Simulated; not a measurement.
# Bi: a trial structure relaxed

Where does this trial cell of Bi go when cell and atoms are let free?

Program: an electronic-structure code. Level of theory: DFT PBE, scalar-relativistic, plane waves, PAW. These are calculated values, not measurements.

3 further runs of the same task are left out: 2 that didn't finish, 1 set aside as unsound or not needed. Runs told in other sessions of the task aren't counted.

## (1) Starting point

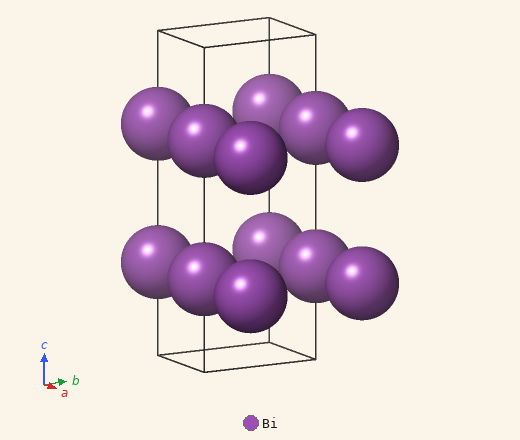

Start, viewed slightly off an axis; bismuth purple. 2×1×1 cells are drawn. Atoms on the faces are drawn again on the opposite ones.

Coordinates:

```
CELL_PARAMETERS angstrom
3.48463 0.00000 0.00000
-1.74231 3.01778 0.00000
0.00000 0.00000 7.01476
ATOMIC_POSITIONS crystal
Bi 0.00000 0.00000 0.28701
Bi 0.00000 0.00000 0.71299
```

The cell is invented: random cell by space group and Wyckoff sites (P6/mmm, No. 191). Its size is a rough estimate.

## (2) Probe: one point on a coarse mesh

Input file input.yaml:

```yaml
crystal:
  lattice:
    - [3.48462954, 0.0, 0.0]
    - [-1.74231477, 3.0177777, 0.0]
    - [0.0, 0.0, 7.01475795]
  atoms:
    - { symbol: Bi, position: [0.0, 0.0, 0.28700888] }
    - { symbol: Bi, position: [0.0, 0.0, 0.71299112] }
basis:
  ecutwfc: 420
kpoints:
  mp_grid: { grid: [6, 6, 4] }
hamiltonian:
  xc: pbe
scf:
  occupations: { method: gaussian, width: 0.1 }
  lower_state_search: "off"
output:
  forces: true
  stress: true
  eigenvalues: true
```

Launch:

```sh
> dft run input.yaml --threads 1 --pin off --max-ram 2560MiB --backend cpu --events-out ev --progress --plain --runs-dir out
```

Log, shortened:

```text
Warning: RAYON_NUM_THREADS=1 ignored (pool sized by the plan → 1); use --threads N
[...]
Pseudopotentials: kind: paw
Pseudopotential: Bi, paw, valence charge 15, recommended cutoff 420 eV (normal), Bi.paw
Functional definition: PBE
[...]
Crystal: 2 atoms, lattice volume = 73.766 Å³
Basis set: ecut = 420 eV, 1421 PW (Γ), exchange–correlation on 48×48×96 points (8 copies of the dense FFT grid, shifted against one another)
Bands: 19, of which v1, the nominal top of the filled ones, is band 15 counted from 1 (14 counted from 0)
Symmetry: 24 space group operations
Space group: P6/mmm (ITA 191), of the structure as read, at distance tolerance 4.2e-5 Å
k-points: 21 of 144
[...]
SCF iter   1: F=—  HF=-24792.908035 eV  |F-HF|=—  |Δ(HF+E_count)|=         —  Δρ=2.97e-3  dr2=2.14e-2  ethr=1.77e-3  ⟨swp⟩=6.2  Hψ=1976  notcnv=0
[...]
SCF iter   6: F=-24792.900568 eV  HF=-24792.900568 eV  |F-HF|=1.56e-8  |Δ(HF+E_count)|=   1.16e-7  Δρ=6.09e-6  dr2=2.13e-8  ethr=3.33e-10  ⟨swp⟩=8.0  Hψ=2128  notcnv=0
[...]
SCF converged after 6 iterations
Free energy (F): -24792.900568 eV
[...]
E sigma→0 (E₀):  -24792.898399 eV
Entropy (-TS):   -0.004338 eV (-2.169 meV/atom)
Fermi energy:    9.057017 eV
[...]
--- Forces (eV/Å), atoms counted from 1 ---
  atom   1  Bi     0.00000000    -0.00000000    -0.19122105
  atom   2  Bi     0.00000000     0.00000000     0.19122105
[...]
--- Stress (GPa, compression-positive) ---
       -0.662977      -0.000000       0.000000
        0.000000      -0.662977       0.000000
        0.000000       0.000000      -0.078340
  P = ⅓ Tr σ = -0.4681 GPa (-4.681 kbar)
--- Band table (eV; the first three rows and the last of 21) ---
  k-point 0: bands = ["-13.8431", "-13.7236", "-13.7236", "-13.7108", "-13.7108", "-13.6376", "-13.6376", "-13.5378", "-13.5353", "-13.5353", "-3.8357", "-2.0983", "4.7318", "11.4028", "13.2060", "13.2060", "14.5812", "14.8974", "14.8974"]
[...]
```

It took 3.7 s on 1 thread of Intel Xeon at 2.50GHz (Skylake/Cascade Lake), shared host; peak memory 0.34 GiB.

From the probe: pressure -0.5 GPa, largest force 0.19 eV/Å, gap on this mesh none (metal). A cheap, loose relaxation comes first.

## (3) A loose first relaxation

input.yaml, as its differences from that of step 2:

```diff
@@ -21 +21,6 @@
   eigenvalues: true
+relax:
+  adjacent_minimum: "off"
+  f_tol: 0.04
+  max_steps: 70
+  cell: { stress_tol: 0.4 }
```

Launch:

```sh
> dft run input.yaml --threads 1 --pin off --max-ram 2560MiB --backend cpu --events-out ev --progress --plain --runs-dir out
```

Log:

```text
Warning: RAYON_NUM_THREADS=1 ignored (pool sized by the plan → 1); use --threads N
Engine: dft, x86_64-unknown-linux-gnu
Pseudopotentials: kind: paw
Pseudopotential: Bi, paw, valence charge 15, recommended cutoff 420 eV (normal), Bi.paw
Functional definition: PBE
  parameter kappa = 0.804
  parameter beta = 0.06672455060314922
  exchange = pbe_x(kappa = kappa, mu = beta*pi^2/3)
  correlation = pbe_c(beta = beta)
Crystal: 2 atoms, lattice volume = 73.766 Å³
Basis set: ecut = 420 eV, 1421 PW (Γ), exchange–correlation on 48×48×96 points (8 copies of the dense FFT grid, shifted against one another)
Bands: 19, of which v1, the nominal top of the filled ones, is band 15 counted from 1 (14 counted from 0)
Symmetry: 24 space group operations
Space group: P6/mmm (ITA 191), of the structure as read, at distance tolerance 4.2e-5 Å
k-points: 21 of 144
Non-local potential: Bi, projectors of the file, l = 0: 2, l = 1: 2, l = 2: 2, l = 3: 2
PAW form: soft (Blöchl's): semilocal exchange-correlation on the pseudo side does not see the compensation charge
PAW one-centre angular grid: Bi, 590 points (default); XC on 64 Gauss nodes
Initial density: superposition of atomic densities (neutral atoms: chi_scale 0, normalization atom), corrected by the library's trained network
Initial wavefunctions: pseudopotential atomic-orbital guess
Functional: x = pbe(κ = 0.804, μ = 0.2195149727645171), c = pbe(β = 0.06672455060314922)
SCF iter   1: F=—  HF=-24792.908034 eV  |F-HF|=—  |Δ(HF+E_count)|=         —  Δρ=2.97e-3  dr2=2.14e-2  ethr=1.77e-3  ⟨swp⟩=6.2  Hψ=1975  notcnv=0
preconditioner: auto → LDOS  [insulator: Δε(μ)=0.203 eV  Ē_g=20.213 eV  σ=0.100 eV  W_gap=0.73  n_scr=22 (ndim 8)  ℏωp=23.7 eV  f_vac=0.027  D(μ)=0.78/eV (n_scr^D=2)  ε∞_Penn≈2.4  β→1.0]
SCF iter   2: F=—  HF=-24792.906753 eV  |F-HF|=—  |Δ(HF+E_count)|=   1.28e-3  Δρ=2.75e-3  dr2=2.52e-2  ethr=7.14e-5  ⟨swp⟩=2.1  Hψ=959  notcnv=0  defer=8
SCF iter   3: F=—  HF=-24792.901178 eV  |F-HF|=—  |Δ(HF+E_count)|=   5.57e-3  Δρ=1.15e-3  dr2=2.44e-3  ethr=7.14e-5  ⟨swp⟩=2.0  Hψ=773  notcnv=0  defer=8
SCF iter   4: F=—  HF=-24792.900575 eV  |F-HF|=—  |Δ(HF+E_count)|=   6.04e-4  Δρ=1.55e-4  dr2=5.32e-5  ethr=8.15e-6  ⟨swp⟩=2.3  Hψ=698  notcnv=0  defer=8
SCF iter   5: F=—  HF=-24792.900568 eV  |F-HF|=—  |Δ(HF+E_count)|=   6.91e-6  Δρ=2.70e-5  dr2=4.23e-7  ethr=1.77e-7  ⟨swp⟩=2.7  Hψ=714  notcnv=0  defer=6
SCF iter   6: F=-24792.900568 eV  HF=-24792.900568 eV  |F-HF|=1.55e-8  |Δ(HF+E_count)|=   1.16e-7  Δρ=6.08e-6  dr2=2.12e-8  ethr=3.33e-10  ⟨swp⟩=8.1  Hψ=2139  notcnv=0
SCF 1 converged in 6 iterations: F = -24792.900568 eV  dr2 = 2.12e-8
relax step   1: F+E_penalty+E_count = -24792.90056812 eV  Δ(F+E_penalty+E_count) = +0.000e0 eV  max|allowed force component| = 1.912e-1 eV/Å  Δτ_max = 0.0000 Å  P = -0.468 GPa  Ω = 73.766 Å³  (6 SCF iters, dr2 threshold 1.00e-7 eV, accepted)
Crystal: 2 atoms, lattice volume = 70.437 Å³
Basis set: ecut = 420 eV, 1361 PW (Γ), exchange–correlation on 48×48×96 points (8 copies of the dense FFT grid, shifted against one another)
Initial density: handed on by an earlier stage of this run
Initial wavefunctions: those handed on with the density
iter 1 solved again at ethr=9.25e-6 eV; its pass at ethr=3.10e-3 eV (dr2=2.77e-3 eV) is discarded
SCF iter   1: F=—  HF=-24792.920809 eV  |F-HF|=—  |Δ(HF+E_count)|=         —  Δρ=2.53e-3  dr2=2.67e-3  ethr=9.25e-6  ⟨swp⟩=3.0  Hψ=2711  notcnv=0
preconditioner: auto → Resta (q_TF=auto, 2.367 Å⁻¹)  ε∞=2.4  [insulator: Δε(μ)=0.133 eV  Ē_g=20.248 eV  σ=0.100 eV  W_gap=0.51  n_scr=22 (ndim 8)  ℏωp=24.2 eV  f_vac=0.000  D(μ)=1.20/eV (n_scr^D=2)  ε∞_Penn≈2.4]
SCF iter   2: F=—  HF=-24792.920434 eV  |F-HF|=—  |Δ(HF+E_count)|=   3.75e-4  Δρ=1.30e-3  dr2=6.48e-4  ethr=8.90e-6  ⟨swp⟩=2.5  Hψ=715  notcnv=0
SCF iter   3: F=—  HF=-24792.920466 eV  |F-HF|=—  |Δ(HF+E_count)|=   3.28e-5  Δρ=2.37e-4  dr2=4.59e-5  ethr=2.16e-6  ⟨swp⟩=2.9  Hψ=683  notcnv=0
SCF iter   4: F=—  HF=-24792.920473 eV  |F-HF|=—  |Δ(HF+E_count)|=   6.38e-6  Δρ=6.24e-5  dr2=1.56e-6  ethr=1.53e-7  ⟨swp⟩=2.0  Hψ=711  notcnv=0
iter 5 did not close the SCF: its close was put off for the readings that it lacked (scf_convergence_deferred on its scf_iter line)
SCF iter   5: F=-24792.920474 eV  HF=-24792.920474 eV  |F-HF|=5.78e-8  |Δ(HF+E_count)|=   1.22e-6  Δρ=1.15e-5  dr2=5.27e-8  ethr=5.20e-9  ⟨swp⟩=2.3  Hψ=567  notcnv=0
SCF iter   6: F=-24792.920474 eV  HF=-24792.920474 eV  |F-HF|=3.16e-9  |Δ(HF+E_count)|=   6.56e-8  Δρ=2.07e-6  dr2=2.03e-9  ethr=1.76e-10  ⟨swp⟩=2.7  Hψ=1575  notcnv=0
the search or the solves at the SCF's close seem to have found levels that the self-consistency loop had missed (the run counts 1). By its estimate they hold under 1e-12 electrons; where the run keeps them, the occupations were computed again with them
SCF 2 converged in 6 iterations: F = -24792.920474 eV  dr2 = 2.03e-9
relax step   2: F+E_penalty+E_count = -24792.92047409 eV  Δ(F+E_penalty+E_count) = -1.991e-2 eV  max|allowed force component| = 1.436e-1 eV/Å  Δτ_max = 0.0894 Å  P = -0.315 GPa  Ω = 70.437 Å³  energy of the carried Pulay correction = +6.027e-4 eV  (6 SCF iters, dr2 threshold 2.00e-7 eV, accepted)
Crystal: 2 atoms, lattice volume = 69.500 Å³
Basis set: ecut = 420 eV, 1337 PW (Γ), exchange–correlation on 48×48×96 points (8 copies of the dense FFT grid, shifted against one another)
iter 1 solved again at ethr=4.53e-7 eV; its pass at ethr=3.10e-3 eV (dr2=1.36e-4 eV) is discarded
SCF iter   1: F=—  HF=-24792.922855 eV  |F-HF|=—  |Δ(HF+E_count)|=         —  Δρ=3.84e-4  dr2=1.52e-4  ethr=4.53e-7  ⟨swp⟩=2.8  Hψ=2685  notcnv=0
preconditioner: auto → Kerker (q_TF=auto, 2.372 Å⁻¹)  [metal: Δε(μ)=0.122 eV  Ē_g=20.319 eV  σ=0.100 eV  W_gap=0.50  n_scr=22 (ndim 8)  ℏωp=24.4 eV  f_vac=0.000  D(μ)=1.14/eV (n_scr^D=2)]
SCF iter   2: F=—  HF=-24792.922841 eV  |F-HF|=—  |Δ(HF+E_count)|=   1.40e-5  Δρ=2.43e-4  dr2=7.10e-5  ethr=4.53e-7  ⟨swp⟩=1.1  Hψ=401  notcnv=0
SCF iter   3: F=—  HF=-24792.922827 eV  |F-HF|=—  |Δ(HF+E_count)|=   1.38e-5  Δρ=3.94e-5  dr2=2.23e-6  ethr=2.37e-7  ⟨swp⟩=2.0  Hψ=452  notcnv=0
SCF iter   4: F=—  HF=-24792.922827 eV  |F-HF|=—  |Δ(HF+E_count)|=   1.06e-7  Δρ=1.54e-5  dr2=2.80e-7  ethr=7.43e-9  ⟨swp⟩=2.2  Hψ=706  notcnv=0
SCF iter   5: F=-24792.922827 eV  HF=-24792.922827 eV  |F-HF|=5.78e-10  |Δ(HF+E_count)|=   1.47e-8  Δρ=5.23e-6  dr2=2.73e-8  ethr=6.67e-10  ⟨swp⟩=6.4  Hψ=1831  notcnv=0
SCF 3 converged in 5 iterations: F = -24792.922827 eV  dr2 = 2.73e-8
relax step   3: F+E_penalty+E_count = -24792.92282723 eV  Δ(F+E_penalty+E_count) = -2.353e-3 eV  max|allowed force component| = 7.476e-3 eV/Å  Δτ_max = 0.0018 Å  P = +0.282 GPa  Ω = 69.500 Å³  energy of the carried Pulay correction = +7.773e-4 eV  (5 SCF iters, dr2 threshold 2.00e-7 eV, accepted)
Crystal: 2 atoms, lattice volume = 70.326 Å³
iter 1 solved again at ethr=2.63e-7 eV; its pass at ethr=3.10e-3 eV (dr2=7.89e-5 eV) is discarded
SCF iter   1: F=—  HF=-24792.923380 eV  |F-HF|=—  |Δ(HF+E_count)|=         —  Δρ=4.11e-4  dr2=7.24e-5  ethr=2.63e-7  ⟨swp⟩=3.2  Hψ=2904  notcnv=0
preconditioner: auto → Resta (q_TF=auto, 2.367 Å⁻¹)  ε∞=2.4  [insulator: Δε(μ)=0.198 eV  Ē_g=20.296 eV  σ=0.100 eV  W_gap=0.58  n_scr=22 (ndim 8)  ℏωp=24.3 eV  f_vac=0.000  D(μ)=0.95/eV (n_scr^D=2)  ε∞_Penn≈2.4]
SCF iter   2: F=—  HF=-24792.923387 eV  |F-HF|=—  |Δ(HF+E_count)|=   6.77e-6  Δρ=2.17e-4  dr2=1.92e-5  ethr=2.41e-7  ⟨swp⟩=2.2  Hψ=612  notcnv=0
SCF iter   3: F=—  HF=-24792.923389 eV  |F-HF|=—  |Δ(HF+E_count)|=   2.57e-6  Δρ=2.46e-5  dr2=5.59e-7  ethr=6.39e-8  ⟨swp⟩=2.2  Hψ=517  notcnv=0
iter 4 did not close the SCF: its close was put off for the readings that it lacked (scf_convergence_deferred on its scf_iter line)
SCF iter   4: F=-24792.923390 eV  HF=-24792.923390 eV  |F-HF|=1.39e-8  |Δ(HF+E_count)|=   1.62e-7  Δρ=8.82e-6  dr2=6.96e-8  ethr=1.86e-9  ⟨swp⟩=2.0  Hψ=706  notcnv=0
iter 5 did not close the SCF: its close was put off for the readings that it lacked (scf_convergence_deferred on its scf_iter line)
SCF iter   5: F=-24792.923390 eV  HF=-24792.923390 eV  |F-HF|=2.18e-11  |Δ(HF+E_count)|=   3.37e-8  Δρ=2.48e-6  dr2=8.05e-9  ethr=2.32e-10  ⟨swp⟩=2.2  Hψ=712  notcnv=0
SCF iter   6: F=-24792.923390 eV  HF=-24792.923390 eV  |F-HF|=3.67e-10  |Δ(HF+E_count)|=   2.74e-9  Δρ=5.72e-7  dr2=3.40e-10  ethr=2.68e-11  ⟨swp⟩=1.8  Hψ=1247  notcnv=0
SCF 4 converged in 6 iterations: F = -24792.923390 eV  dr2 = 3.40e-10
relax step   4: F+E_penalty+E_count = -24792.92338958 eV  Δ(F+E_penalty+E_count) = -5.624e-4 eV  max|allowed force component| = 2.198e-2 eV/Å  Δτ_max = 0.0150 Å  P = -0.011 GPa  Ω = 70.326 Å³  energy of the carried Pulay correction = +6.231e-4 eV  (6 SCF iters, dr2 threshold 2.00e-7 eV, accepted)
Initial wavefunctions: pseudopotential atomic-orbital guess (no wavefunctions were taken with the density)
iter 1 solved again at ethr=1.48e-7 eV; its pass at ethr=3.10e-3 eV (dr2=4.43e-5 eV) is discarded
SCF iter   1: F=—  HF=-24792.922744 eV  |F-HF|=—  |Δ(HF+E_count)|=         —  Δρ=6.69e-5  dr2=6.01e-7  ethr=1.48e-7  ⟨swp⟩=3.9  Hψ=3139  notcnv=0
preconditioner: auto → Resta (q_TF=auto, 2.367 Å⁻¹)  ε∞=2.4  [insulator: Δε(μ)=0.198 eV  Ē_g=20.292 eV  σ=0.100 eV  W_gap=0.58  n_scr=22 (ndim 8)  ℏωp=24.3 eV  f_vac=0.000  D(μ)=0.95/eV (n_scr^D=2)  ε∞_Penn≈2.4]
SCF iter   2: F=—  HF=-24792.922751 eV  |F-HF|=—  |Δ(HF+E_count)|=   7.85e-6  Δρ=3.32e-5  dr2=1.30e-7  ethr=2.00e-9  ⟨swp⟩=2.5  Hψ=697  notcnv=0
SCF iter   3: F=—  HF=-24792.922752 eV  |F-HF|=—  |Δ(HF+E_count)|=   1.41e-7  Δρ=4.43e-6  dr2=2.20e-9  ethr=4.34e-10  ⟨swp⟩=3.0  Hψ=732  notcnv=0
iter 4 did not close the SCF: its close was put off for the readings that it lacked (scf_convergence_deferred on its scf_iter line)
SCF iter   4: F=-24792.922752 eV  HF=-24792.922752 eV  |F-HF|=3.64e-12  |Δ(HF+E_count)|=   3.82e-9  Δρ=3.71e-7  dr2=5.55e-11  ethr=7.34e-12  ⟨swp⟩=3.0  Hψ=703  notcnv=0
iter 5 did not close the SCF: its close was put off for the readings that it lacked (scf_convergence_deferred on its scf_iter line)
SCF iter   5: F=-24792.922752 eV  HF=-24792.922752 eV  |F-HF|=2.55e-11  |Δ(HF+E_count)|=  2.18e-11  Δρ=9.30e-8  dr2=1.74e-11  ethr=1.00e-12  ⟨swp⟩=1.6  Hψ=443  notcnv=0
SCF iter   6: F=-24792.922752 eV  HF=-24792.922752 eV  |F-HF|=3.64e-12  |Δ(HF+E_count)|=  2.18e-11  Δρ=1.65e-8  dr2=1.82e-13  ethr=1.00e-12  ⟨swp⟩=2.8  Hψ=1265  notcnv=0
SCF 5 converged in 6 iterations: F = -24792.922752 eV  dr2 = 1.82e-13
relax step   5: F+E_penalty+E_count = -24792.92275163 eV  Δ(F+E_penalty+E_count) = +6.380e-4 eV  max|allowed force component| = 2.212e-2 eV/Å  Δτ_max = 0.0000 Å  P = -0.010 GPa  Ω = 70.326 Å³  stress off target by 1.91e-2 GPa  SCF on the basis re-selected at this cell (its energy is not comparable with the rows above)  (6 SCF iters)
basis re-selected at this cell: Δ(F+E_penalty+E_count) = +6.380e-4 eV, ΔP = +0.001 GPa vs the last step (what re-selecting the basis moved, of the pressure what is left beyond the Pulay correction that the steps carried, after the strain that the cell walked since its last selection, with what the two solves' SCF thresholds leave and, on support functions, any second-order correction that the steps lacked; it is no measure of the basis error at this ecutwfc). This SCF's stress stands 1.91e-2 GPa from its target on what of the cell is left free (relax.cell.stress_tol is 4.00e-1 GPa) and its largest allowed force component is 2.21e-2 eV/Å (relax.f_tol is 4.00e-2 eV/Å): within both
SCF converged after 6 iterations
Free energy (F): -24792.922752 eV
Harris-Foulkes:  -24792.922752 eV  (|F-HF|=3.64e-12)
Internal energy: -24792.918002 eV  (E = F + TS)
E sigma→0 (E₀):  -24792.920377 eV
Entropy (-TS):   -0.004750 eV (-2.375 meV/atom)
Fermi energy:    9.726909 eV
--- Per-component energies (eV) ---
  E_band       = -217.435803
  E_kinetic    = 603.595937
  E_local      = -3118.709392  (includes V_loc(G=0)·N_el)
  E_nonlocal   = 1119.320365
  E_hartree    = 1019.098888
  E_xc         = -302.117778
  E_vxc        = -287.862484  (∫ρ·V_xc dr)
  E_paw        = -21326.161403  (= ΣΔE_a)
  E_vpaw       = -571.977112  (= ΣTr[D̂ρ^β])
  E_aug_tail   = -0.000874  (compensation charges beyond the density's cutoff)
  E_ewald      = -2787.943744
  E_smearing   = -0.004750  (= −TS)
  E_closure    = -0.000000  (closes the sum)
  Σ components = -24792.922752   (vs F -24792.922752, Δ=0.00e0)
--- Forces (eV/Å), atoms counted from 1 ---
  atom   1  Bi     0.00000000     0.00000000    -0.02211538
  atom   2  Bi    -0.00000000     0.00000000     0.02211538
  max |Σ_I F_I| component: 3.47e-18 eV/Å
--- Stress (GPa, compression-positive) ---
       -0.019060      -0.000000       0.000000
        0.000000      -0.019060       0.000000
        0.000000       0.000000       0.009231
  P = ⅓ Tr σ = -0.0096 GPa (-0.096 kbar)
--- Band table (eV; the first three rows and the last of 21) ---
  k-point 0: bands = ["-13.1982", "-13.0741", "-13.0741", "-13.0621", "-13.0621", "-12.9886", "-12.9886", "-12.9045", "-12.8927", "-12.8927", "-3.2618", "-1.4589", "5.1020", "12.4338", "13.9366", "13.9366", "15.7174", "15.7174", "15.8753"]
  k-point 1: bands = ["-13.1825", "-13.0736", "-13.0736", "-13.0626", "-13.0626", "-12.9846", "-12.9846", "-12.9202", "-12.8968", "-12.8968", "-3.1486", "-1.7098", "5.8342", "10.5545", "14.0754", "14.0754", "15.4878", "15.4878", "17.5942"]
  k-point 2: bands = ["-13.1647", "-13.0731", "-13.0731", "-13.0632", "-13.0632", "-12.9801", "-12.9801", "-12.9381", "-12.9014", "-12.9014", "-2.9926", "-1.9913", "7.1771", "8.5960", "14.2708", "14.2708", "15.2064", "15.2064", "17.9505"]
  k-point 20: bands = ["-13.0731", "-13.0340", "-13.0340", "-12.9970", "-12.9970", "-12.9886", "-12.9886", "-12.9461", "-12.9461", "-12.8280", "-0.2936", "0.7609", "6.9603", "6.9603", "7.7482", "7.7482", "9.9857", "11.9187", "16.3986"]
--- Relaxed structure (4 steps of the walk, 4 accepted, 1 SCFs on fresh bases) ---
  F+E_penalty+E_count = -24792.92275163 eV   max|allowed force component| = 2.212e-2 eV/Å   (the final SCF, on the basis selected at the relaxed cell)
  cell:  # Å, volume = 70.3263 Å³
    - [3.4664818852936574, 1.7068956563648705e-33, -1.3868527207964572e-33]
    - [-1.7332409426468287, 3.002061374422882, -2.335775015663871e-18]
    - [-2.5770587116851384e-33, -5.429457692840231e-18, 6.7578649648483236]
  atoms:
    - { symbol: Bi, position: [-2.3356930436302664e-19, -4.671386087260533e-19, 0.27614809193920736] }
    - { symbol: Bi, position: [2.3356930436302684e-19, 4.671386087260536e-19, 0.7238519080607927] }
```

It took 20 s on 1 thread of Intel Xeon at 2.50GHz (Skylake/Cascade Lake), shared host; peak memory 0.36 GiB.

Step by step:

```csv
step,E - E(step 1) (eV/cell),largest force component (eV/Å),pressure (GPa),volume (Å³)
1,0.0000,0.1912,-0.47,73.77
2,-0.0199,0.1436,-0.31,70.44
3,-0.0223,0.0075,0.28,69.50
4,-0.0228,0.0220,-0.01,70.33
5,-0.0222,0.0221,-0.01,70.33
```

Step 1 is the start. Step 5 repeats the geometry before it on a plane-wave basis chosen anew for that cell, so its energy need not be comparable with the rows above.

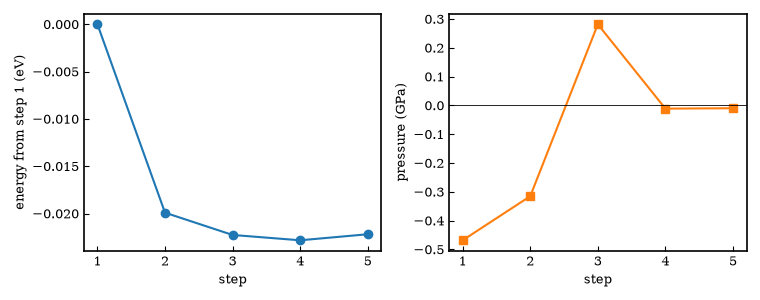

Energy and pressure along the relaxation.

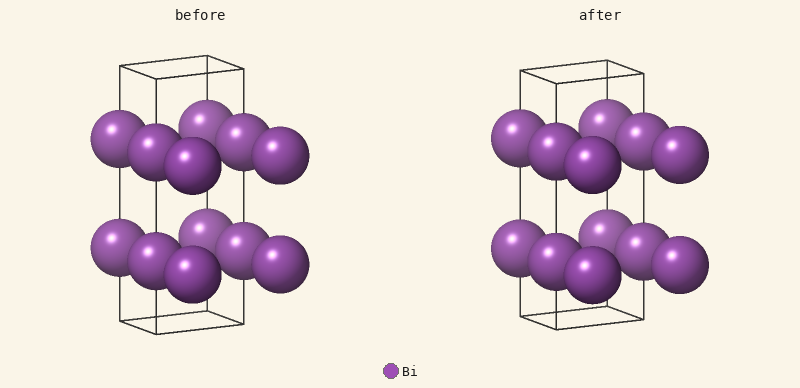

The structure before (left) and after (right) the relaxation, drawn at the same scale.

|  | before | after | change |
| --- | --- | --- | --- |
| a (Å) | 3.485 | 3.466 | -0.5 % |
| b (Å) | 3.485 | 3.466 | -0.5 % |
| c (Å) | 7.015 | 6.758 | -3.7 % |
| volume (Å³/atom) | 36.88 | 35.16 | -4.7 % |
| shortest distance (Å) | 2.988 | 3.026 | +1.3 % |
| space group (0.01 Å) | P6/mmm | P6/mmm | same |

The run keeps the 24 symmetry operations of the start, so it could not have lowered the symmetry.

(Part 1 of 2 ends here.)
